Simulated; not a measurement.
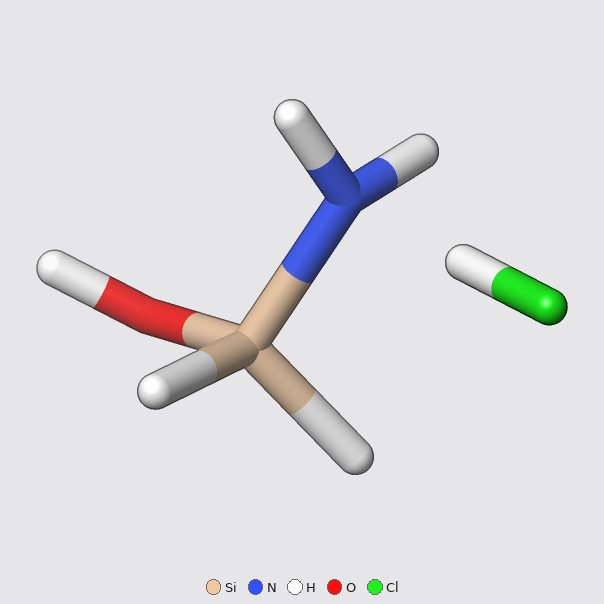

The computed structure is the end point of a PBE0-D4/def2-TZVP optimisation.

Identify the structure.

It has 10 atoms: 1 chlorine, 6 hydrogen, 1 nitrogen, 1 oxygen and 1 silicon (ClH6NOSi). Judged by distances it falls into 2 fragments: H5NOSi, HCl. Coordination, clear cases only: 1 Si tetrahedral; 1 O bent.

Timing: the PBE0-D4/def2-TZVP run behind this (10 atoms in its input) took 33 s of wall time on 4 threads of Arm Neoverse V2. The host was shared with other jobs. The program was a development build.
